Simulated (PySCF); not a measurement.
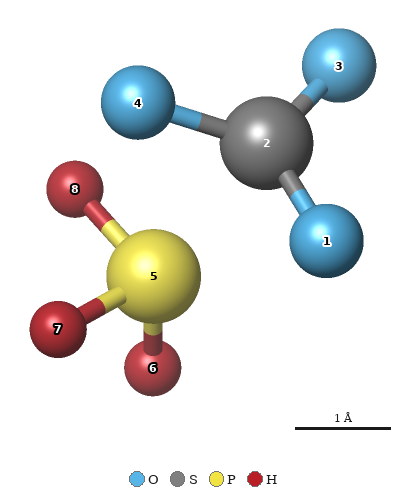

Fig. 1: The structure as given in the input (ball-and-stick view, seen at a tilt; atoms are numbered from 1 in the order of the input).

Geometry relaxation, with input and output: PH3SO3

- system: PH3SO3, SMILES O=S(=O)=O.P
- method: PBE0-D3(BJ)/def2-SVPD geometry optimisation, gas phase (PySCF 2.14.0)

The program's output:
```
step   0  E = -966.03705068  max force = 0.036845
step   1  E = -966.04451729  max force = 0.009111
step   2  E = -966.04516932  max force = 0.004064
step   3  E = -966.04615302  max force = 0.009221
step   4  E = -966.04664944  max force = 0.016309
step   5  E = -966.04704325  max force = 0.007198
step   6  E = -966.04714916  max force = 0.001731
step   7  E = -966.04716008  max force = 0.001091
step   8  E = -966.04717537  max force = 0.001800
step   9  E = -966.04718457  max force = 0.000806
step  10  E = -966.04718932  max force = 0.000237
optimisation converged
```

Trajectory as extended XYZ (Å, eV, eV/Å), 11 frames, from step=0 to step=10:
```
8
Properties=species:S:1:pos:R:3:forces:R:3 step=0 energy=-26287.20710
O    -0.1365   -1.4784   -0.0295   -1.0545  -1.2094  -0.7008
S     0.5536   -0.2806    0.3196    1.8946   0.0611  -0.3142
O    -0.0434    0.6640    1.2059   -0.8169   1.1912   0.7632
O     1.7119    0.1292   -0.4814   -0.5725   0.1165  -0.1113
P     2.2540   -1.2476    1.7765    0.3904   0.4162   0.3171
H     2.6239   -1.9710    2.9112   -0.2641  -0.4191   0.6384
H     3.0851   -1.9009    0.8897    0.3689  -0.5185  -0.6641
H     3.1210   -0.1676    2.0032    0.0541   0.3621   0.0719
8
Properties=species:S:1:pos:R:3:forces:R:3 step=1 energy=-26287.41027
O    -0.1878   -1.4867   -0.0567    0.1924   0.2080   0.1465
S     0.5462   -0.2839    0.3106   -0.4685  -0.0653   0.1272
O    -0.0758    0.6761    1.2118    0.1824  -0.2423  -0.0994
O     1.6027    0.1826   -0.5767    0.1145   0.0750  -0.1318
P     2.3476   -1.2311    1.7713    0.3895   0.0386  -0.0444
H     2.5010   -1.9878    2.9683   -0.1827   0.0268  -0.0717
H     3.2036   -1.9619    0.9069   -0.1176  -0.0434   0.0440
H     3.2322   -0.1601    2.0597   -0.1100   0.0025   0.0296
8
Properties=species:S:1:pos:R:3:forces:R:3 step=2 energy=-26287.42802
O    -0.1729   -1.4923   -0.0360    0.0343   0.1272   0.0110
S     0.5483   -0.2787    0.3091   -0.0098  -0.1362   0.1806
O    -0.0511    0.6638    1.2389    0.0409  -0.0725  -0.0878
O     1.5904    0.1971   -0.5938   -0.0765   0.0592  -0.0806
P     2.3569   -1.2257    1.7529    0.2090   0.0542  -0.0730
H     2.4561   -1.9812    2.9508   -0.1356   0.0035   0.0066
H     3.2106   -1.9805    0.9124   -0.0364  -0.0318   0.0103
H     3.2312   -0.1554    2.0610   -0.0258  -0.0037   0.0328
8
Properties=species:S:1:pos:R:3:forces:R:3 step=3 energy=-26287.45478
O    -0.1558   -1.4914    0.0041   -0.1233  -0.3183  -0.1490
S     0.5605   -0.2728    0.3136    0.4741   0.0449  -0.1573
O    -0.0106    0.6335    1.2866   -0.0941   0.3106   0.2222
O     1.5183    0.2497   -0.6594   -0.2183  -0.0815   0.1707
P     2.3977   -1.2096    1.7116   -0.1122   0.1011  -0.1805
H     2.3311   -1.9593    2.9064   -0.0883  -0.0425   0.1134
H     3.2494   -2.0291    0.9412    0.0844  -0.0341  -0.0448
H     3.2790   -0.1739    2.0910    0.0776   0.0199   0.0253
8
Properties=species:S:1:pos:R:3:forces:R:3 step=4 energy=-26287.46829
O    -0.1218   -1.5111    0.0295   -0.3096  -0.3187   0.0272
S     0.5632   -0.2719    0.3259    0.8386   0.2029  -0.3909
O     0.0403    0.6262    1.3327   -0.3135   0.1763   0.2998
O     1.4446    0.2860   -0.6963   -0.1525  -0.0626   0.1092
P     2.4242   -1.1898    1.6696   -0.1213   0.0451  -0.1267
H     2.2028   -1.9271    2.8539   -0.0260  -0.0302   0.0830
H     3.2834   -2.0602    0.9637    0.0481  -0.0384  -0.0291
H     3.3330   -0.2049    2.1162    0.0362   0.0256   0.0275
8
Properties=species:S:1:pos:R:3:forces:R:3 step=5 energy=-26287.47901
O    -0.1059   -1.5144    0.0673   -0.1095  -0.2568  -0.0853
S     0.5844   -0.2660    0.3279    0.3701   0.0904  -0.1486
O     0.0614    0.6062    1.3628   -0.0889   0.2027   0.1779
O     1.4030    0.3161   -0.7281   -0.1059  -0.0346   0.0625
P     2.4441   -1.1792    1.6352   -0.0323  -0.0053  -0.0210
H     2.0991   -1.8956    2.8069    0.0299   0.0147  -0.0021
H     3.3150   -2.0897    0.9895   -0.0340  -0.0145  -0.0065
H     3.3684   -0.2304    2.1336   -0.0294   0.0034   0.0231
8
Properties=species:S:1:pos:R:3:forces:R:3 step=6 energy=-26287.48189
O    -0.0901   -1.5221    0.0718   -0.0131  -0.0890  -0.0245
S     0.5958   -0.2661    0.3289    0.0858   0.0363   0.0289
O     0.0673    0.6095    1.3633   -0.0172   0.0539   0.0343
O     1.3961    0.3210   -0.7355   -0.0018  -0.0006  -0.0084
P     2.4451   -1.1740    1.6357   -0.0499  -0.0063  -0.0227
H     2.0847   -1.8895    2.8033    0.0176   0.0061  -0.0201
H     3.2973   -2.0954    0.9800   -0.0125   0.0073   0.0200
H     3.3735   -0.2362    2.1477   -0.0089  -0.0077  -0.0075
8
Properties=species:S:1:pos:R:3:forces:R:3 step=7 energy=-26287.48219
O    -0.0804   -1.5233    0.0746    0.0060   0.0406   0.0102
S     0.6038   -0.2636    0.3318   -0.0468  -0.0504   0.0561
O     0.0758    0.6147    1.3674    0.0299  -0.0469  -0.0337
O     1.3950    0.3259   -0.7370    0.0364   0.0223  -0.0316
P     2.4414   -1.1798    1.6285   -0.0266   0.0318   0.0119
H     2.0736   -1.8870    2.7974   -0.0042   0.0059   0.0019
H     3.3006   -2.1068    0.9922   -0.0059   0.0081  -0.0158
H     3.3599   -0.2330    2.1402    0.0112  -0.0115   0.0011
8
Properties=species:S:1:pos:R:3:forces:R:3 step=8 energy=-26287.48260
O    -0.0705   -1.5298    0.0772    0.0263   0.0576   0.0148
S     0.6074   -0.2655    0.3311   -0.0492  -0.0097   0.0926
O     0.0726    0.6149    1.3617    0.0103  -0.0500  -0.0656
O     1.3996    0.3231   -0.7380    0.0211   0.0097  -0.0278
P     2.4381   -1.1687    1.6343   -0.0046  -0.0053  -0.0035
H     2.0688   -1.8834    2.7973   -0.0151  -0.0122   0.0049
H     3.2782   -2.0980    0.9775    0.0053  -0.0069  -0.0029
H     3.3753   -0.2456    2.1541    0.0059   0.0169  -0.0126
8
Properties=species:S:1:pos:R:3:forces:R:3 step=9 energy=-26287.48285
O    -0.0727   -1.5271    0.0757    0.0060   0.0115   0.0015
S     0.6076   -0.2654    0.3316   -0.0021  -0.0032   0.0414
O     0.0712    0.6155    1.3595    0.0003  -0.0109  -0.0216
O     1.4048    0.3214   -0.7355    0.0095   0.0021  -0.0090
P     2.4372   -1.1711    1.6359   -0.0114   0.0002  -0.0047
H     2.0712   -1.8860    2.8006   -0.0048  -0.0013  -0.0021
H     3.2786   -2.0989    0.9777    0.0009   0.0009   0.0027
H     3.3716   -0.2413    2.1497    0.0017   0.0007  -0.0081
8
Properties=species:S:1:pos:R:3:forces:R:3 step=10 energy=-26287.48298
O    -0.0702   -1.5255    0.0747   -0.0039  -0.0064  -0.0035
S     0.6115   -0.2651    0.3323    0.0122  -0.0017   0.0010
O     0.0705    0.6182    1.3551   -0.0021   0.0067   0.0032
O     1.4137    0.3191   -0.7328    0.0032  -0.0022   0.0026
P     2.4339   -1.1720    1.6378   -0.0071   0.0023  -0.0023
H     2.0679   -1.8864    2.8029   -0.0013   0.0032  -0.0007
H     3.2731   -2.1004    0.9778   -0.0014   0.0021   0.0019
H     3.3693   -0.2407    2.1473    0.0004  -0.0040  -0.0022
```

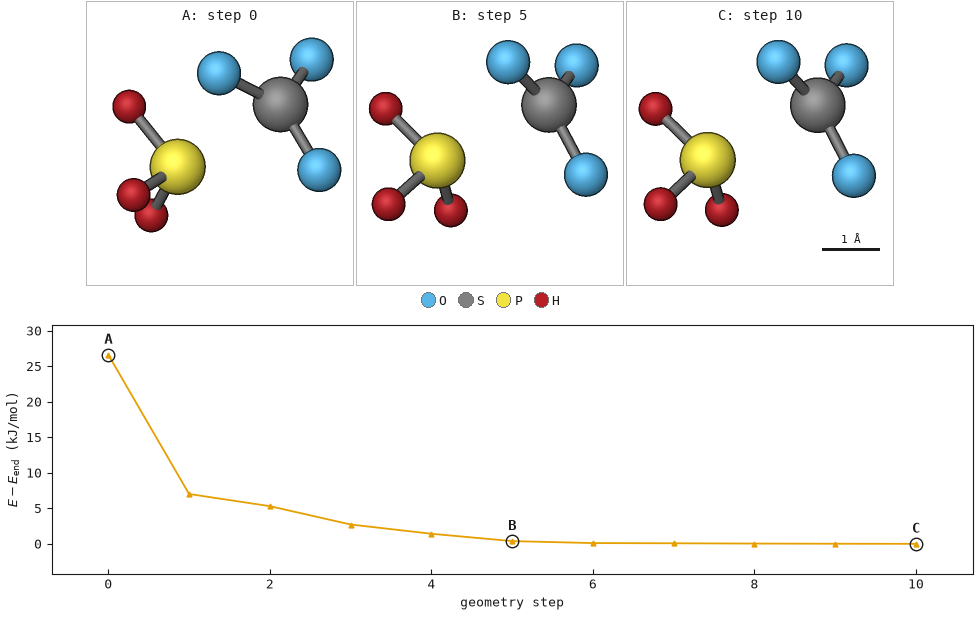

Fig. 2: Frames of the relaxation (ball-and-stick view, seen at a tilt) above the curves, on which the letters mark them (steps are counted from 0).

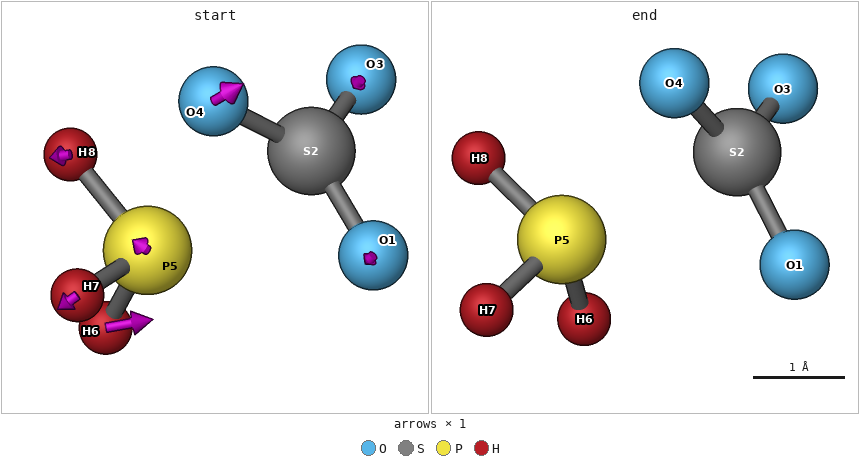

Fig. 3: Before (left) and after (right) the relaxation, at one scale (ball-and-stick view, seen at a tilt). The pink arrows give the displacements, at true length. The atom that moves furthest after the best rigid fit is H6 (0.55 Å). By element the largest moves are H 0.55 Å, O 0.45 Å, P 0.25 Å, S 0.05 Å. Among the contacts that change: P5–H7 1.380 → 1.415 Å, O1–S2 1.426 → 1.456 Å, P5–H6 1.396 → 1.415 Å, S2–O4 1.467 → 1.456 Å. Among the angles that change: H6–P5–H8 96.0° → 101.9°, H6–P5–H7 96.7° → 101.9°. Over 10 geometry steps the energy falls by 26.6 kJ/mol. Largest force component: 1.9 eV/Å at the start, 0.012 eV/Å at the end. (Atoms are counted from 1 in the order of the input.)

This output came from the following input.

Input:
```
{"job": {"xc": "PBE0", "basis": "def2-SVPD", "d3": "d3bj", "grid": 2, "kind": "geom", "shake": 0.01}, "charge": 0, "multiplicity": 1, "parts": [{"atoms": "0-3", "charge": 0, "multiplicity": 1}, {"atoms": "4-7", "charge": 0, "multiplicity": 1}]}
O     -0.136516    -1.478419    -0.029528
S      0.553568    -0.280636     0.319596
O     -0.043417     0.664040     1.205921
O      1.711898     0.129230    -0.481368
P      2.253960    -1.247651     1.776521
H      2.623877    -1.971049     2.911245
H      3.085083    -1.900933     0.889689
H      3.120972    -0.167631     2.003182
```

The first line tells a small driver script what to run in PySCF; the rest is the geometry in Å.

Launch command:
```bash
OMP_NUM_THREADS=1 python <driver script> task.json out
```

Summary:

```csv
quantity,value
outcome,converged
total energy,−966.047189 hartree
dipole moment,6.11 D
point group,C3v
hardware,"1 CPU thread, shared host"
wall time,82 s
peak memory,0.68 GiB
```

Hardware: one thread of Arm Neoverse V2. The machine was shared with other jobs.
